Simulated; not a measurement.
# Layer-resolved density of states of C/Rh(111)

The density of states of C/Rh(111), projected onto the atoms of each layer (PBE, 6 × 6 k-points in the plane). Symbols along the top name the layers, the dashed line is the Fermi level. The brightest or darkest 1 % of values share one colour.

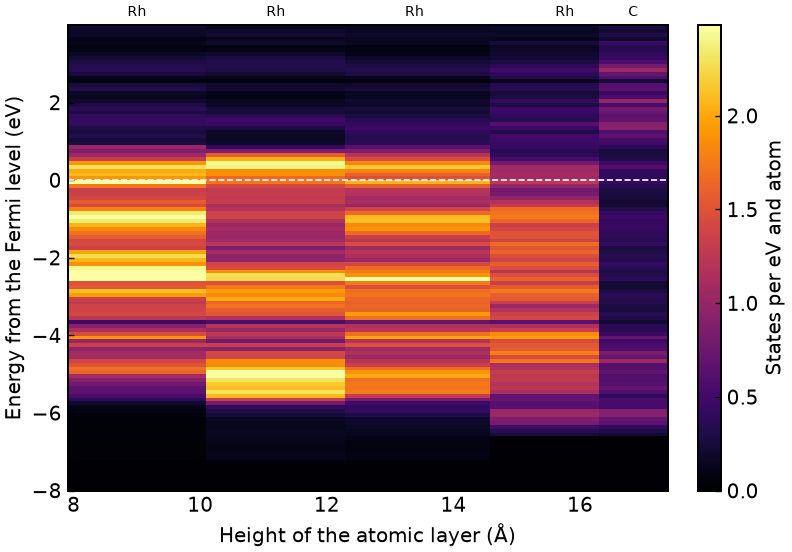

Within 1 eV of the Fermi level the Rh layer at 9.0 Å has the most states, 1.65 per eV and atom, and the C layer at 16.8 Å the fewest, 0.36. There is one C atom to 12.5 Å² of surface. C sits on the upper face alone, in fcc hollows; whether it would rather sit elsewhere isn't told here. The lower face is bare.

Values given without a source come from calculations.

Run time: 5.6 min on 4 threads of Arm Neoverse V1, shared host (relaxation of atoms and DOS, PBE, Rh8C, 18 atoms, k-mesh 6×6×1, cutoff 420 eV).
